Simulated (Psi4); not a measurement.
# One shape, several levels: C2H3N (isocyanomethane)

Aim: a comparison of 3 runs (wB97M-V/def2-SVPD, wB97X/def2-SVPD, MP3/def2-SVPD) of C2H3N (isocyanomethane). 

The calculation is run with Psi4 1.11.

1 further run of the same task is left out (set aside as unsound or not needed).

### 1 The system as given

C2H3N: 6 atoms, total charge 0, spin state singlet. As SMILES, `[C-]#[N+]C`. The C3–H4 distance was set to 1.418 Å, away from the relaxed value.

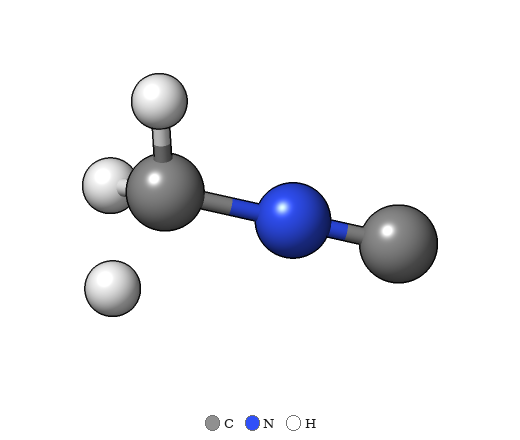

The structure, seen from a chosen angle (carbon grey, nitrogen blue, hydrogen white).

### 2 The energy at wB97M-V/def2-SVPD (run 1)

c2h3n.in reads:

```
memory 1.6 GB

molecule {
  0 1
  C      1.083946    -1.652051     1.029317
  N      0.639716    -0.694651     0.538137
  C      0.101986     0.464539    -0.056543
  H     -1.130780     0.156250    -0.686030
  H      0.795356     0.854299    -0.803023
  H     -0.067704     1.227359     0.704517
  symmetry c1
}

set basis def2-SVPD
set reference rks
set puream true
set e_convergence 1e-09
set d_convergence 1e-08
set scf_type pk
set dft_radial_points 99
set dft_spherical_points 590

e_tot, wfn = energy("wb97m-v", return_wfn=True)
```

The run is started by

```console
$ psi4 -n 1 c2h3n.in c2h3n.out
```

c2h3n.out:

```text
[...]
  Running in c1 symmetry.
[...]
  Nuclear repulsion =   59.331634311072783
[...]
  Multiplicity = 1
[...]
  Nalpha       = 11
  Nbeta        = 11
[...]
    Number of basis functions: 84
[...]
   @RKS iter   1:  -132.46058616062345   -7.64967e-01   3.99141e-03 DIIS/ADIIS
[...]
   @RKS iter  11:  -132.53114684881720   -1.11982e-11   6.64238e-09 DIIS
[...]
  @RKS Final Energy:  -132.53114684881720
   => Energetics <=
    Nuclear Repulsion Energy =             59.3316343110727829
    One-Electron Energy =                -294.6086676766497021
    Two-Electron Energy =                 115.7605721014182762
    DFT Exchange-Correlation Energy =     -13.1036809456870156
    Empirical Dispersion Energy =           0.0000000000000000
    VV10 Nonlocal Energy =                  0.0889953610284625
    Total Energy =                       -132.5311468488172011
[...]
 Multipole Moments:
 ------------------------------------------------------------------------------------
     Multipole            Electronic (a.u.)      Nuclear  (a.u.)        Total (a.u.)
 ------------------------------------------------------------------------------------
 L = 1.  Multiply by 2.5417464519 to convert [e a0] to [Debye]
 Dipole X            :          1.4270309           -1.9399539           -0.5129230
 Dipole Y            :         -2.3792393            3.5875119            1.2082726
 Dipole Z            :          1.4057116           -1.9983215           -0.5926099
 Magnitude           :                                                    1.4402081
[...]
```

Run time: 48 s. Hardware: 1 thread of AMD EPYC 9R45 (Zen 5), shared host; peak memory 1 GiB.

### 3 Energy and forces at wB97X/def2-SVPD (run 2)

input.json reads:

```json
{
  "schema_name": "qcschema_input",
  "schema_version": 1,
  "molecule": {
    "schema_name": "qcschema_molecule",
    "schema_version": 2,
    "symbols": ["C", "N", "C", "H", "H", "H"],
    "geometry": [2.04836107, -3.12192393, 1.94512723, 1.20888804, -1.31270014, 1.01693155, 0.19272561, 0.87785148, -0.10685078, -2.13686451, 0.29526971, -1.29640881, 1.50300501, 1.61439114, -1.51749354, -0.12794202, 2.31937237, 1.33134418],
    "molecular_charge": 0,
    "molecular_multiplicity": 1,
    "fix_symmetry": "c1"
  },
  "driver": "gradient",
  "model": {
    "method": "wb97x",
    "basis": "def2-SVPD"
  },
  "keywords": {
    "puream": true,
    "e_convergence": 1e-09,
    "d_convergence": 1e-08,
    "scf_type": "pk",
    "dft_radial_points": 99,
    "dft_spherical_points": 590
  }
}
```

The run is started by

```console
$ psi4 --qcschema input.json -n 1 --memory 1600MB
```

stdout:

```text
[...]
  Running in c1 symmetry.
[...]
  Nuclear repulsion =   59.331634398450404
[...]
  Multiplicity = 1
[...]
  Nalpha       = 11
  Nbeta        = 11
[...]
    Number of basis functions: 84
[...]
   @RKS iter   1:  -132.48049307508100   -7.94641e-01   3.90372e-03 ADIIS/DIIS
[...]
   @RKS iter  11:  -132.54803027823039   -1.08855e-11   6.46438e-09 DIIS
[...]
    Orbital Energies [Eh]
    ---------------------
    Doubly Occupied:
       1A    -14.450610     2A    -10.373950     3A    -10.311582
       4A     -1.085388     5A     -0.892914     6A     -0.666278
       7A     -0.599068     8A     -0.561176     9A     -0.452742
      10A     -0.435770    11A     -0.416487
[...]
  @RKS Final Energy:  -132.54803027823039
   => Energetics <=
    Nuclear Repulsion Energy =             59.3316343984504044
    One-Electron Energy =                -294.6877702845799831
    Two-Electron Energy =                 115.7301305220954646
    DFT Exchange-Correlation Energy =     -12.9220249141962675
    Empirical Dispersion Energy =           0.0000000000000000
    VV10 Nonlocal Energy =                  0.0000000000000000
    Total Energy =                       -132.5480302782303852
[...]
  -Total Gradient:
     Atom            X                  Y                   Z
    ------   -----------------  -----------------  -----------------
       1       -0.005845023721     0.012589346786    -0.006461504250
       2        0.008484064458    -0.011632606763     0.007734287573
       3        0.071871418192     0.021646530666     0.035795954631
       4       -0.080856198135    -0.020693565822    -0.041171628316
       5        0.000950848464     0.000010473229     0.005903114173
       6        0.005371276013    -0.001899402054    -0.001818871323
[...]
```

The result, in JSON:

```text
{
 "driver": "gradient",
 "model": {
  "method": "wb97x",
  "basis": "def2-SVPD"
 },
 "success": true,
 "return_result": [-0.0058450237212246126, 0.012589346785897515, -0.00646150425049935, 0.008484064458039203, -0.011632606763485875, 0.007734287572996101, 0.07187141819174511, 0.021646530666114452, 0.035795954631190605, -0.08085619813524743, -0.020693565822354362, -0.04117162831589689, 0.0009508484639793868, 1.047322877481549e-05, 0.005903114173004709, 0.0053712760126293155, -0.001899402053936794, -0.0018188713227492714],
 "properties": {
  "calcinfo_nbasis": 84,
  "calcinfo_nmo": 84,
  "calcinfo_nalpha": 11,
  "calcinfo_nbeta": 11,
  "calcinfo_natom": 6,
  "nuclear_repulsion_energy": 59.331634398450404,
  "return_energy": -132.54803027823039,
  "return_gradient": [-0.0058450237212246126, 0.012589346785897515, -0.00646150425049935, 0.008484064458039203, -0.011632606763485875, 0.007734287572996101, 0.07187141819174511, 0.021646530666114452, 0.035795954631190605, -0.08085619813524743, -0.020693565822354362, -0.04117162831589689, 0.0009508484639793868, 1.047322877481549e-05, 0.005903114173004709, 0.0053712760126293155, -0.001899402053936794, -0.0018188713227492714],
  "scf_one_electron_energy": -294.68777028458,
  "scf_two_electron_energy": 115.73013052209546,
  "scf_xc_energy": -12.922024914196268,
  "scf_dipole_moment": [-0.5224547338022196, 1.2251775946179477, -0.6022495943484223],
  "scf_total_energy": -132.54803027823039,
  "scf_total_gradient": [-0.0058450237212246126, 0.012589346785897515, -0.00646150425049935, 0.008484064458039203, -0.011632606763485875, 0.007734287572996101, 0.07187141819174511, 0.021646530666114452, 0.035795954631190605, -0.08085619813524743, -0.020693565822354362, -0.04117162831589689, 0.0009508484639793868, 1.047322877481549e-05, 0.005903114173004709, 0.0053712760126293155, -0.001899402053936794, -0.0018188713227492714],
  "scf_iterations": 11
 }
}
```

Wall time 11 s (1 thread of AMD EPYC 9R45 (Zen 5), shared host); peak memory 0.76 GiB.

### 4 The energy at MP3/def2-SVPD (run 3)

job.in reads:

```
memory 1600 MB

molecule molecule1 {
  0 1
  C      1.083946    -1.652051     1.029317
  N      0.639716    -0.694651     0.538137
  C      0.101986     0.464539    -0.056543
  H     -1.130780     0.156250    -0.686030
  H      0.795356     0.854299    -0.803023
  H     -0.067704     1.227359     0.704517
  symmetry c1
  no_reorient
  no_com
}

set {
  puream          true
  e_convergence   1e-09
  d_convergence   1e-08
  scf_type        pk
  num_frozen_docc 3
  mp_type         conv
}

e = energy("mp3/def2-SVPD")
```

The run is started by

```console
$ psi4 -i job.in -o job.out -n 1
```

job.out:

```text
[...]
  Running in c1 symmetry.
[...]
  Nuclear repulsion =   59.331634311072783
[...]
  Multiplicity = 1
[...]
  Nalpha       = 11
  Nbeta        = 11
[...]
    Number of basis functions: 84
[...]
   @RHF iter   1:  -131.71461339497208   -9.32619e-01   2.62912e-03 ADIIS/DIIS
[...]
   @RHF iter  11:  -131.75766258027926   -6.62226e-11   9.20840e-09 DIIS
[...]
  @RHF Final Energy:  -131.75766258027926
   => Energetics <=
    Nuclear Repulsion Energy =             59.3316343110727829
    One-Electron Energy =                -294.3755499992338969
    Two-Electron Energy =                 103.2862531078818620
    Total Energy =                       -131.7576625802792591
[...]
 Multipole Moments:
 ------------------------------------------------------------------------------------
     Multipole            Electronic (a.u.)      Nuclear  (a.u.)        Total (a.u.)
 ------------------------------------------------------------------------------------
 L = 1.  Multiply by 2.5417464519 to convert [e a0] to [Debye]
 Dipole X            :        -21.6046636           21.1469349           -0.4577288
 Dipole Y            :         19.5751253          -18.4243025            1.1508228
 Dipole Z            :        -17.2124201           16.6656213           -0.5467988
 Magnitude           :                                                    1.3538456
[...]
	SCS-MP2 Total Energy (a.u.)        :  -132.18677239714071
	SOS-MP2 Total Energy (a.u.)        :  -132.18459305549135
[...]
	SOS-PI-MP2 Total Energy (a.u.)     :  -132.21743386127687
[...]
	MP2 Total Energy (a.u.)            :  -132.19113108043939
[...]
	SCS-MP3 Total Energy (a.u.)        :  -132.19127402402131
[...]
	MP3 Total Energy (a.u.)            :  -132.20913758796181
[...]
```

It took 3.6 s on 1 thread of AMD EPYC 9R45 (Zen 5), shared host; peak memory 0.66 GiB.

### 5 The series

```
run              level      task  frozen core orbitals  energy (Eh)  dipole moment (D)  HOMO energy (eV)  LUMO energy (eV)  wall time
  1  wB97M-V/def2-SVPD    energy                     0  -132.531147               3.66            -11.17              1.16       48 s
  2    wB97X/def2-SVPD  gradient                     0  -132.548030               3.72            -11.33              1.72       11 s
  3      MP3/def2-SVPD    energy                     3  -132.209138                  –            -12.39              2.28      3.6 s
```

### 6 Summary of results

| quantity | value |
| --- | --- |
| run 3: total energy | -132.20914 Eh |
| run 3: HOMO energy (Hartree–Fock orbitals) | -12.39 eV |
| run 3: LUMO energy (Hartree–Fock orbitals) | 2.28 eV |
| run 3: HOMO–LUMO gap (Hartree–Fock orbitals) | 14.67 eV |
| run 3: correlation energy (3 core orbitals frozen) | -451.5 mEh |

In words: Totals of different functionals can't be ranked against each other. All runs together took 63 s, the longest 48 s.
